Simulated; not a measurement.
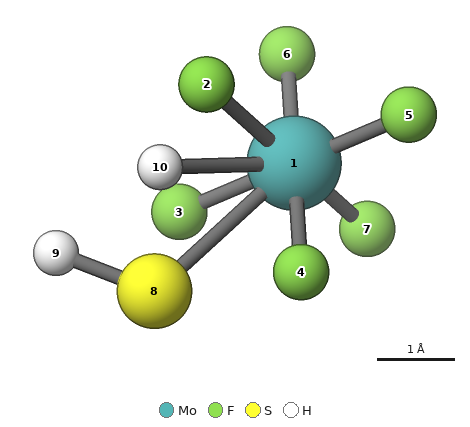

The structure as given in the input (ball-and-stick view, seen at a tilt; atoms are numbered from 1 in the order of the input). Sticks mark near contacts.

Run report: MoH2SF6, geometry relaxation (part 1 of 2)

- system: MoH2SF6
- method: RKS BHLYP/def2-SVP

The input holds or restrains some coordinates. It belongs to a series of runs on one base structure; here: pulled along the bonds that form and break, towards end B. Figures and captions count atoms from 1; the log counts them from 0 in places.

Log
```
The last accepted step is kept in [file] (removed where the run ends without a failure and the disk answers)
Engine: dft, aarch64-unknown-linux-gnu
Functional definition: BHLYP
  parameter a = 0.5
  exchange = (1 - a)*b88_x + a*exact_x
  correlation = lyp_c
1484 factors; integrals over basis functions are off by at most 4.0e-4 eV
mean field evaluation 1: about -28979.9653 eV, gradient 8.8e1 eV
mean field evaluation 2: about -28757.8598 eV, gradient 2.8e2 eV
mean field evaluation 4: about -28994.6551 eV, gradient 2.8e1 eV
mean field evaluation 8: about -28996.3752 eV, gradient 8.7e-1 eV
mean field evaluation 16: about -28996.6638 eV, gradient 6.5e-2 eV
mean field evaluation 32: about -28996.2401 eV, gradient 4.9e0 eV
mean field -28996.66424763 eV, -1065.6077564556 hartree, gradient 5.9e-5 eV, S^2 0.000000; 4 other end points of the search recorded, 0 dependent functions left out
the calculation of the forces begins
reference -28996.66446471 eV, -1065.6077644328 hartree; 43, 43 occupied and 100, 100 virtual orbitals, 1484 factors
relax step   1: F+E_penalty+E_count = -28996.66424763 eV  Δ(F+E_penalty+E_count) = +0.000e0 eV  max|allowed force component| = 7.115e0 eV/Å  E_restraint = 25.20135341 eV  max|allowed force component, restraints' pulls added| = 2.405e1 eV/Å  Δτ_max = 0.0000 Å  (110 SCF iters, accepted)
  distance Mo 0 - S 7 = 2.6401 Å
  distance H 9 - F 1 = 1.2365 Å
  distance Mo 0 - F 1 = 2.1200 Å
  distance H 9 - S 7 = 1.7240 Å
these checks for a lower state are left out or cut short: starts, cluster_reference, orbital_swaps, neighbouring_geometries, increment
1484 factors; integrals over basis functions are off by at most 3.5e-4 eV
mean field -28997.28662982 eV, -1065.6306285790 hartree, gradient 1.8e-5 eV, S^2 0.000000; 0 other end points of the search recorded, 0 dependent functions left out
[... from here on the field's lines of each further geometry are left out, up to the last ...]
relax step   2: F+E_penalty+E_count = -28997.28662982 eV  Δ(F+E_penalty+E_count) = -6.224e-1 eV  max|allowed force component| = 5.629e0 eV/Å  E_restraint = 12.18209168 eV  max|allowed force component, restraints' pulls added| = 1.540e1 eV/Å  Δτ_max = 0.1947 Å  (87 SCF iters, accepted)
relax step   3: F+E_penalty+E_count = -28997.93705794 eV  Δ(F+E_penalty+E_count) = -6.504e-1 eV  max|allowed force component| = 4.691e0 eV/Å  E_restraint = 4.94974888 eV  max|allowed force component, restraints' pulls added| = 1.091e1 eV/Å  Δτ_max = 0.1947 Å  (86 SCF iters, accepted)
relax step   4: F+E_penalty+E_count = -28999.51855891 eV  Δ(F+E_penalty+E_count) = -1.582e0 eV  max|allowed force component| = 3.937e0 eV/Å  E_restraint = 0.97518090 eV  max|allowed force component, restraints' pulls added| = 4.290e0 eV/Å  Δτ_max = 0.1945 Å  (68 SCF iters, accepted)
relax step   5: F+E_penalty+E_count = -29000.78116962 eV  Δ(F+E_penalty+E_count) = -1.263e0 eV  max|allowed force component| = 2.070e0 eV/Å  E_restraint = 0.06650018 eV  max|allowed force component, restraints' pulls added| = 1.457e0 eV/Å  Δτ_max = 0.1909 Å  (53 SCF iters, accepted)
relax step   6: F+E_penalty+E_count = -29001.60112297 eV  Δ(F+E_penalty+E_count) = -8.200e-1 eV  max|allowed force component| = 1.419e0 eV/Å  E_restraint = 0.01983756 eV  max|allowed force component, restraints' pulls added| = 1.512e0 eV/Å  Δτ_max = 0.1935 Å  (48 SCF iters, accepted)
relax step   7: F+E_penalty+E_count = -29001.82439990 eV  Δ(F+E_penalty+E_count) = -2.233e-1 eV  max|allowed force component| = 1.866e0 eV/Å  E_restraint = 0.03436297 eV  max|allowed force component, restraints' pulls added| = 2.862e0 eV/Å  Δτ_max = 0.1946 Å  (48 SCF iters, accepted)
relax step   8: F+E_penalty+E_count = -29002.06159676 eV  Δ(F+E_penalty+E_count) = -2.372e-1 eV  max|allowed force component| = 9.420e-1 eV/Å  E_restraint = 0.00724688 eV  max|allowed force component, restraints' pulls added| = 1.355e0 eV/Å  Δτ_max = 0.2000 Å  (47 SCF iters, accepted)
relax step   9: F+E_penalty+E_count = -29002.22747260 eV  Δ(F+E_penalty+E_count) = -1.659e-1 eV  max|allowed force component| = 6.796e-1 eV/Å  E_restraint = 0.00177254 eV  max|allowed force component, restraints' pulls added| = 6.387e-1 eV/Å  Δτ_max = 0.2000 Å  (46 SCF iters, accepted)
relax step  10: F+E_penalty+E_count = -29002.35409604 eV  Δ(F+E_penalty+E_count) = -1.266e-1 eV  max|allowed force component| = 6.786e-1 eV/Å  E_restraint = 0.00358242 eV  max|allowed force component, restraints' pulls added| = 8.557e-1 eV/Å  Δτ_max = 0.1947 Å  (49 SCF iters, accepted)
relax step  11: F+E_penalty+E_count = -29002.41933908 eV  Δ(F+E_penalty+E_count) = -6.524e-2 eV  max|allowed force component| = 1.884e0 eV/Å  E_restraint = 0.02008428 eV  max|allowed force component, restraints' pulls added| = 2.779e0 eV/Å  Δτ_max = 0.1905 Å  (41 SCF iters, accepted)
relax step  12: F+E_penalty+E_count = -29002.44262357 eV  Δ(F+E_penalty+E_count) = -2.328e-2 eV  max|allowed force component| = 1.682e0 eV/Å  E_restraint = 0.01529913 eV  max|allowed force component, restraints' pulls added| = 2.448e0 eV/Å  Δτ_max = 0.0274 Å  (43 SCF iters, accepted)
relax step  13: F+E_penalty+E_count = -29002.52929431 eV  Δ(F+E_penalty+E_count) = -8.667e-2 eV  max|allowed force component| = 5.045e-1 eV/Å  E_restraint = 0.00494527 eV  max|allowed force component, restraints' pulls added| = 5.751e-1 eV/Å  Δτ_max = 0.1993 Å  (47 SCF iters, accepted)
relax step  14: F+E_penalty+E_count = -29002.53767054 eV  Δ(F+E_penalty+E_count) = -8.376e-3 eV  max|allowed force component| = 4.652e-1 eV/Å  E_restraint = 0.00501126 eV  max|allowed force component, restraints' pulls added| = 6.264e-1 eV/Å  Δτ_max = 0.0195 Å  (44 SCF iters, accepted)
relax step  15: F+E_penalty+E_count = -29002.46271727 eV  Δ(F+E_penalty+E_count) = +7.495e-2 eV  max|allowed force component| = 2.773e0 eV/Å  E_restraint = 0.05831113 eV  max|allowed force component, restraints' pulls added| = 4.329e0 eV/Å  Δτ_max = 0.1951 Å  (48 SCF iters, rejected (line search))
relax step  16: F+E_penalty+E_count = -29002.56196746 eV  Δ(F+E_penalty+E_count) = -2.430e-2 eV  max|allowed force component| = 3.030e-1 eV/Å  E_restraint = 0.00311644 eV  max|allowed force component, restraints' pulls added| = 1.941e-1 eV/Å  Δτ_max = 0.0975 Å  (40 SCF iters, accepted)
relax step  17: F+E_penalty+E_count = -29002.55833366 eV  Δ(F+E_penalty+E_count) = +3.634e-3 eV  max|allowed force component| = 1.200e0 eV/Å  E_restraint = 0.00874876 eV  max|allowed force component, restraints' pulls added| = 1.641e0 eV/Å  Δτ_max = 0.0985 Å  (41 SCF iters, rejected (line search))
the calculation of the forces begins
reference -29002.57132626 eV, -1065.8248375911 hartree; 43, 43 occupied and 100, 100 virtual orbitals, 1491 factors
relax step  18: F+E_penalty+E_count = -29002.57110358 eV  Δ(F+E_penalty+E_count) = -9.136e-3 eV  max|allowed force component| = 2.429e-1 eV/Å  E_restraint = 0.00192423 eV  max|allowed force component, restraints' pulls added| = 1.019e-1 eV/Å  Δτ_max = 0.0488 Å  (42 SCF iters, accepted)
  distance Mo 0 - S 7 = 2.3478 Å
  distance H 9 - F 1 = 0.9195 Å
  distance Mo 0 - F 1 = 2.9675 Å
  distance H 9 - S 7 = 2.6078 Å
1491 factors; integrals over basis functions are off by at most 2.6e-4 eV
mean field evaluation 192: about -29002.5684 eV, gradient 9.3e-1 eV
```

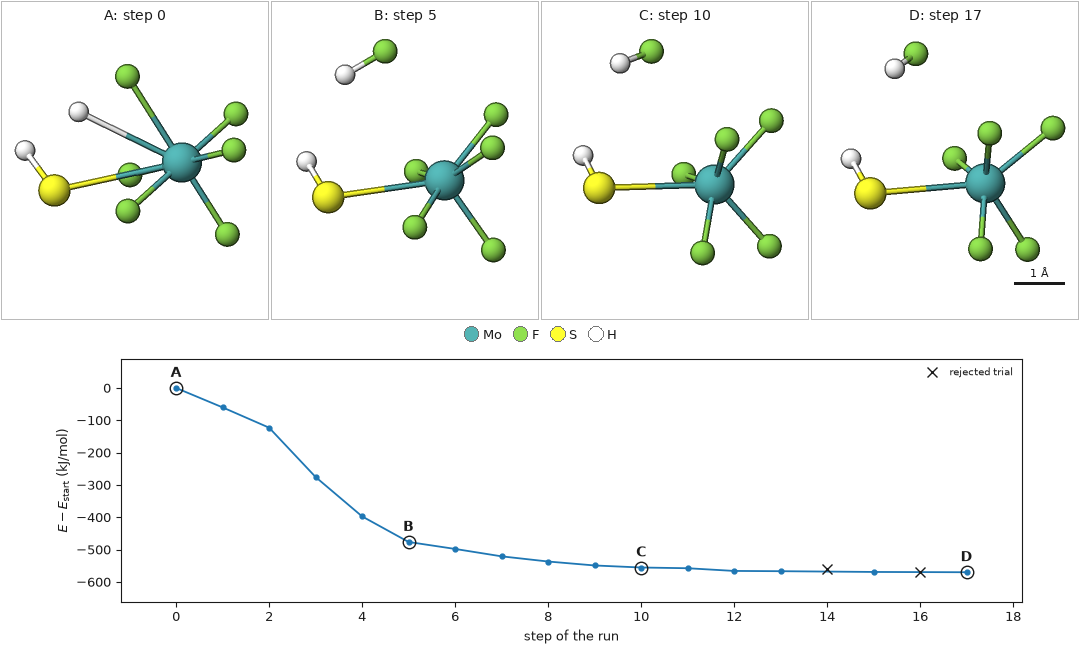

Frames of the restrained relaxation (ball-and-stick view, seen at a tilt) above the curves, on which the letters mark them (the first geometry is step 0 here and step 1 in the log).

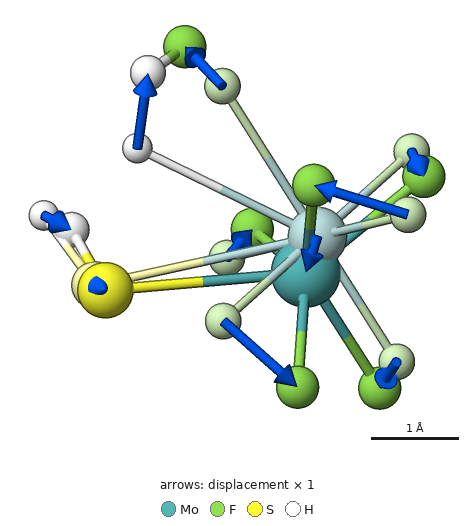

Start (faint) and end (solid) with the displacements as blue arrows, at true length (ball-and-stick view, seen at a tilt). The two geometries are laid on each other by the best rigid fit. The energy falls by 569.9 kJ/mol in 17 geometry steps. Largest force component: 7.1 eV/Å at the start, 0.24 eV/Å at the end. The line search rejected the trial steps at points 14, 16 (counted from 0) and went back. F4 moves most after the best rigid fit: 1.16 Å. Largest moves by element: F 1.16 Å, H 0.96 Å, Mo 0.45 Å, S 0.38 Å. Among the contacts that change: Mo1–F2 2.120 → 2.967 Å, Mo1–H10 2.341 → 3.048 Å, F2–H10 1.236 → 0.920 Å, Mo1–S8 2.640 → 2.348 Å. New bonds form: F2–H10 (1.24 → 0.92 Å). Bonds break: Mo1–F2 (2.12 → 2.97 Å). Among the angles that change: F3–Mo1–F4 90.0° → 143.1°, F3–Mo1–F5 180.0° → 127.9°, F5–Mo1–F7 90.0° → 141.7°. (Atoms are counted from 1 in the order of the input.)

```
mean field -29002.57110358 eV, -1065.8248294079 hartree, gradient 3.3e-5 eV, S^2 0.000000; 1 other end points of the search recorded, 0 dependent functions left out
the calculation of the forces begins
reference -29002.57132626 eV, -1065.8248375911 hartree; 43, 43 occupied and 100, 100 virtual orbitals, 1491 factors
Total energy: -29002.57132626 eV, -1065.8248375911 hartree
Atom 0 at     0.221110     0.264911    -0.299853 Å, force    -0.053622    -0.194523    -0.139708 eV/Å
Atom 1 at     0.662629    -0.332807     2.573049 Å, force    -0.005278     0.075221    -0.019243 eV/Å
Atom 2 at     1.821796    -0.560079     0.028496 Å, force    -0.063308     0.021360     0.026973 eV/Å
Atom 3 at    -0.529437     1.768412    -1.023004 Å, force    -0.017627    -0.014534     0.004307 eV/Å
Atom 4 at    -1.181599     0.491701     0.850049 Å, force     0.026116    -0.020225     0.011162 eV/Å
Atom 5 at    -0.383489    -1.452946    -0.220471 Å, force     0.007349     0.033599    -0.016445 eV/Å
Atom 6 at     0.595359     0.001820    -2.053724 Å, force    -0.008174     0.020614     0.069819 eV/Å
Atom 7 at     1.390445     1.963991     0.821729 Å, force     0.242941     0.241455    -0.048621 eV/Å
Atom 8 at     2.376362     1.208209     1.331543 Å, force    -0.040446     0.011336    -0.024451 eV/Å
Atom 9 at     0.361124     0.520788     2.734385 Å, force    -0.087951    -0.174304     0.136207 eV/Å
Dipole moment:     0.255319     0.449620     0.422958 e Å
```

Trajectory as extended XYZ (Å, eV, eV/Å), 18 frames, from step=1 to step=18
```
10
Properties=species:S:1:pos:R:3:forces:R:3 step=1 energy=-28996.66425
Mo    0.0000    0.0000    0.0000   -3.7006  -3.4459   2.4618
F     0.0000    0.0000    2.1200    0.9940   0.8361  -0.4687
F     1.7700    0.0000    0.0000    4.8449  -4.0112  -2.6904
F     0.0000    1.7700    0.0000   -4.4007   5.2416  -3.4161
F    -1.7700    0.0000    0.0000   -1.9944   0.4086   0.4192
F     0.0000   -1.7700    0.0000    0.4147  -2.7268   0.2628
F     0.0000    0.0000   -1.7700    0.2736   0.2916  -2.1310
S     1.7350    1.8074    0.8325    4.3051   2.6566   7.1154
H     2.7476    1.1794    1.5674    0.1064   0.6387  -0.9622
H     0.8517    0.8872    1.9923   -0.8428   0.1108  -0.5909
10
Properties=species:S:1:pos:R:3:forces:R:3 step=2 energy=-28997.28663
Mo    0.0237    0.0264   -0.0795   -3.6498  -3.0364   4.2208
F     0.0138    0.0123    2.2998    2.3429   2.3511  -1.5175
F     1.8165   -0.0348   -0.0352    4.3865  -3.7843  -2.2192
F    -0.0319    1.8210   -0.0408   -4.4443   4.1596  -3.2453
F    -1.7763    0.0071    0.0011   -0.8197   0.4232   0.5081
F     0.0066   -1.7811   -0.0006    0.4396  -1.0912   0.3146
F     0.0037    0.0039   -1.8172    0.5159   0.4642  -3.2375
S     1.7888    1.8433    0.7468    3.5548   1.6629   5.6293
H     2.7476    1.1906    1.5516   -0.1047   0.6305  -1.2033
H     0.7417    0.7853    2.1164   -2.2211  -1.7796   0.7501
10
Properties=species:S:1:pos:R:3:forces:R:3 step=3 energy=-28997.93706
Mo    0.0556    0.0665   -0.1467   -2.6749  -2.1495   3.8711
F     0.0410    0.0405    2.4431   -1.2794  -1.4793  -0.6259
F     1.8709   -0.0850   -0.0624    3.5297  -4.4648  -1.8862
F    -0.0904    1.8714   -0.0835   -4.6476   3.1995  -2.6765
F    -1.7730    0.0137    0.0094    0.3056   0.2587   0.6050
F     0.0141   -1.7765    0.0047    0.2829   0.3823   0.4484
F     0.0139    0.0128   -1.8689    0.6727   0.5452  -3.2408
S     1.8218    1.8481    0.6694    2.7014   1.1679   4.6910
H     2.7439    1.1984    1.5321   -0.3049   0.6653  -1.3682
H     0.6364    0.6841    2.2451    1.4148   1.8747   0.1821
10
Properties=species:S:1:pos:R:3:forces:R:3 step=4 energy=-28999.51856
Mo    0.1203    0.1411   -0.2002   -0.0810  -0.4522   0.8846
F     0.0084    0.0013    2.6182   -1.7806  -2.0818  -0.3435
F     1.9656   -0.2395   -0.1260    0.5442  -3.9367  -1.1799
F    -0.2404    1.9583   -0.1717   -2.8913   0.4749  -1.3087
F    -1.7257    0.0249    0.0347    1.3655   0.1828   0.5258
F     0.0263   -1.7209    0.0258    0.1745   1.5914   0.4681
F     0.0501    0.0422   -1.9460    0.5507   0.4410  -0.8259
S     1.8153    1.8084    0.6064    0.5512   1.1840   3.2093
H     2.7373    1.2138    1.4804   -0.4178   0.1143  -1.3336
H     0.5771    0.6445    2.4207    1.9846   2.4822  -0.0961
10
Properties=species:S:1:pos:R:3:forces:R:3 step=5 energy=-29000.78117
Mo    0.2049    0.2113   -0.2410   -0.0617  -1.5111   1.0362
F    -0.0252   -0.0438    2.6922   -0.2547  -0.3927  -0.6660
F     1.9956   -0.4213   -0.1760   -0.7497  -1.3607  -0.6006
F    -0.3645    1.9850   -0.2279   -1.2437  -0.2223  -0.8627
F    -1.6340    0.0408    0.0649    1.4431   0.1646   0.3583
F     0.0403   -1.6326    0.0555   -0.0196   1.4567   0.3275
F     0.0827    0.0663   -1.9822    0.5939   0.5333  -0.8054
S     1.7669    1.8205    0.6060    0.3026   0.7031   2.0701
H     2.7184    1.2025    1.4073   -0.4441  -0.0992  -1.1853
H     0.5492    0.6452    2.5434    0.4339   0.7283   0.3279
10
Properties=species:S:1:pos:R:3:forces:R:3 step=6 energy=-29001.60112
Mo    0.2491    0.2200   -0.2513   -0.4312  -0.5084  -0.0231
F    -0.0168   -0.0741    2.6896    0.8104   1.0315  -0.5174
F     1.9670   -0.5198   -0.2334   -0.2168   0.0819  -0.2721
F    -0.4612    1.9545   -0.3486   -0.1146  -0.1590  -0.5207
F    -1.5443    0.0452    0.1239    0.4156  -0.0119   0.3626
F     0.0261   -1.5694    0.1118   -0.0941   0.2715   0.2687
F     0.2091    0.1537   -2.0231    0.3369   0.2304  -0.0384
S     1.6658    1.8651    0.7000    1.0048  -0.7891   1.4188
H     2.7196    1.1037    1.2451   -1.0166   0.6585  -0.8532
H     0.5200    0.6950    2.7281   -0.6944  -0.8052   0.1748
```

Cost: the BHLYP/def2-SVP relaxation behind this (10 atoms in its input) took 85 s on 4 threads of Arm Neoverse V1, with a peak memory of 0.5 GiB. Command: `dft run input.yaml --threads 4 --pin off --max-ram 5120MiB --backend cpu --events-out ev --progress --plain --runs-dir out`. The host was shared, and the program was a development build.
